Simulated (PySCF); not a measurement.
**Spin–spin coupling calculation, with input and output: C5H10O**

The run: spin–spin coupling calculation of C5H10O. Method and program: B3LYP/pcseg-1 H:pcJ-1 indirect spin-spin coupling, non-relativistic, gas phase (PySCF 2.14.0).

The geometry comes from this level: GFN2-xTB, MD frame at 6225 fs, 600 K.

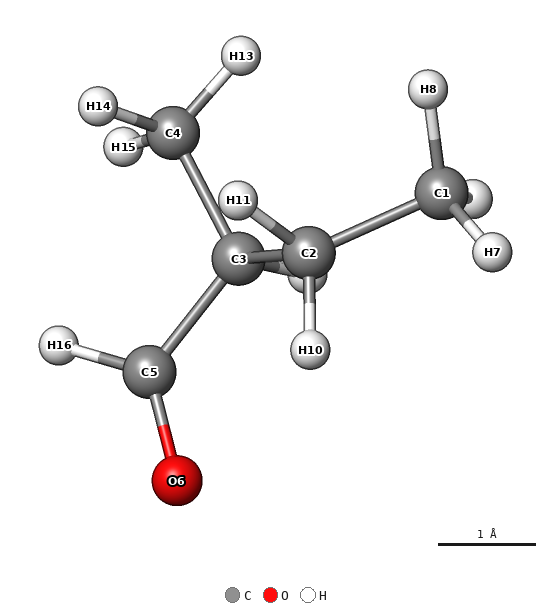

Fig. 1: The structure (ball-and-stick view, seen at a tilt; atoms are numbered from 1 in the order of the input).

**Input**
```
{"job": {"kind": "j", "xc": "B3LYP", "basis": {"default": "pcseg-1", "H": "pcJ-1"}, "nuclei": ["H"]}, "charge": 0, "multiplicity": 1}
C      0.539440    -0.336094    -4.232626
C     -0.089148     0.902131    -4.843908
C     -0.168599     0.796629    -6.472883
C      1.132437     1.236097    -7.086682
C     -1.351337     1.542447    -7.021246
O     -2.475686     1.502678    -6.506481
H     -0.064785    -0.429977    -3.342109
H      1.620261    -0.052096    -4.038342
H      0.468554    -1.145743    -4.978397
H     -1.092273     1.045712    -4.556430
H      0.458769     1.833310    -4.713097
H     -0.330777    -0.214256    -6.783600
H      1.939279     0.670834    -6.662557
H      1.412414     2.256665    -6.887004
H      0.975306     1.206317    -8.161813
H     -1.087229     2.072168    -7.988128
```

The first line tells a small driver script what to run in PySCF; the rest is the geometry in Å.

Run on 1 CPU thread, shared host.

Launch command:
```bash
OMP_NUM_THREADS=1 python <driver script> task.json out
```

**Output**
```
coarse grid: 12720 points
cycle   1  E = -271.5038046762  dE =  5.004e-01  |g| = 8.123e-01  |ddm| = 3.304e+00
cycle   2  E = -270.9334110833  dE =  5.704e-01  |g| = 1.849e+00  |ddm| = 2.682e+00
cycle   3  E = -271.6386158227  dE = -7.052e-01  |g| = 2.187e-01  |ddm| = 2.132e+00
cycle   4  E = -271.6495063195  dE = -1.089e-02  |g| = 7.645e-02  |ddm| = 2.745e-01
cycle   5  E = -271.6508320988  dE = -1.326e-03  |g| = 1.364e-02  |ddm| = 8.137e-02
cycle   6  E = -271.6508735481  dE = -4.145e-05  |g| = 4.594e-03  |ddm| = 1.605e-02
cycle   7  E = -271.6508781092  dE = -4.561e-06  |g| = 1.086e-03  |ddm| = 5.279e-03
final grid: 120968 points
cycle   8  E = -271.7107911931  dE = -4.365e-05  |g| = 7.649e-03  |ddm| = 2.738e-02
cycle   9  E = -271.7107619239  dE =  2.927e-05  |g| = 1.410e-02  |ddm| = 1.824e-02
cycle  10  E = -271.7108034197  dE = -4.150e-05  |g| = 2.781e-03  |ddm| = 1.329e-02
cycle  11  E = -271.7108050037  dE = -1.584e-06  |g| = 1.947e-04  |ddm| = 2.296e-03
cycle  12  E = -271.7108050115  dE = -7.858e-09  |g| = 9.598e-05  |ddm| = 3.527e-04
cycle  13  E = -271.7108050138  dE = -2.269e-09  |g| = 1.561e-05  |ddm| = 1.078e-04
cycle  14  E = -271.7108050139  dE = -5.696e-11  |g| = 3.735e-06  |ddm| = 1.802e-05
```

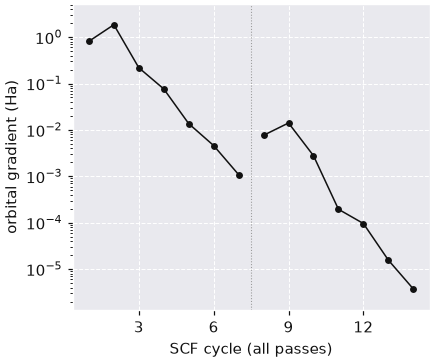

Fig. 2: Convergence of the self-consistent field: orbital gradient against the SCF cycle. The dotted line marks the change from a coarse to the final integration grid. The first 7 cycles use a coarse grid, the final grid takes over at cycle 8, and the field converges after 14 cycles in all.

```
converged SCF energy = -271.7108050139

Indirect spin-spin couplings (Hz)
  i      j    bonds     total        FC       PSO       DSO        SD
  6 H    7 H    2     -8.782    -8.058     2.260    -2.984         -
  6 H    8 H    2     -6.809    -5.927     2.381    -3.262         -
  6 H    9 H    3     12.212    11.876    -0.410     0.745         -
  6 H   10 H    3      0.681     1.227     1.059    -1.606         -
  6 H   11 H    4     -0.267     0.020     0.615    -0.901         -
  6 H   12 H    5     -0.320     0.007     0.739    -1.066         -
  6 H   13 H    5     -0.155     0.197     0.847    -1.199         -
  6 H   14 H    5     -0.623    -0.202     1.011    -1.431         -
  6 H   15 H    5      0.264     0.641     0.864    -1.241         -
  7 H    8 H    2    -10.886   -10.364     1.972    -2.494         -
  7 H    9 H    3      9.523    10.376     1.661    -2.515         -
  7 H   10 H    3     13.810    13.593    -0.247     0.464         -
  7 H   11 H    4     -0.435    -0.209     0.542    -0.768         -
  7 H   12 H    5      0.545     0.087    -1.149     1.608         -
  7 H   14 H    5     -0.300    -0.000     0.706    -1.005         -
  7 H   15 H    5     -0.266     0.027     0.736    -1.030         -
  8 H    9 H    3      0.425     0.922     0.992    -1.489         -
  8 H   10 H    3      8.950     9.758     1.594    -2.403         -
  8 H   12 H    5      0.355     0.039    -0.767     1.083         -
  8 H   13 H    5     -0.304     0.014     0.715    -1.033         -
  8 H   15 H    5      0.405     0.676     0.682    -0.953         -
  9 H   10 H    2    -11.726   -11.338     1.841    -2.230         -
  9 H   11 H    3      0.661     0.881     0.642    -0.863         -
  9 H   12 H    4     -0.468     0.090     1.136    -1.693         -
  9 H   13 H    4     -0.474    -0.110     0.771    -1.135         -
  9 H   14 H    4      1.145     1.663     1.208    -1.726         -
  9 H   15 H    4     -0.748    -0.166     0.886    -1.467         -
 10 H   11 H    3      4.827     5.645     1.616    -2.434         -
 10 H   13 H    4      0.212    -0.364    -1.251     1.827         -
 10 H   14 H    4     -0.159     0.264     1.015    -1.438         -
 10 H   15 H    4     -0.563    -0.328     0.511    -0.746         -
 11 H   12 H    3      6.109     6.158     0.275    -0.324         -
 11 H   13 H    3     15.446    16.389     1.936    -2.879         -
 11 H   14 H    3      4.210     4.147     0.170    -0.107         -
 11 H   15 H    3      0.129     0.509     0.880    -1.259         -
 12 H   13 H    2    -18.748   -18.502     1.879    -2.125         -
 12 H   14 H    2     -6.939    -6.021     2.535    -3.453         -
 12 H   15 H    4     -0.641    -0.182     1.143    -1.603         -
 13 H   14 H    2    -17.443   -17.170     1.905    -2.178         -
 13 H   15 H    4      0.151    -0.041    -0.308     0.500         -
 14 H   15 H    4      0.408    -0.273    -1.400     2.080         -
```

**Key numbers**

- outcome: converged
- total energy: −271.710805 hartree
- HOMO: −7.16 eV
- LUMO: −1.31 eV
- dipole moment: 2.68 D
- wall time: 21 s
- peak memory: 0.87 GiB

Hardware: one thread of Intel Xeon at 2.8 GHz. The machine was shared with other jobs.
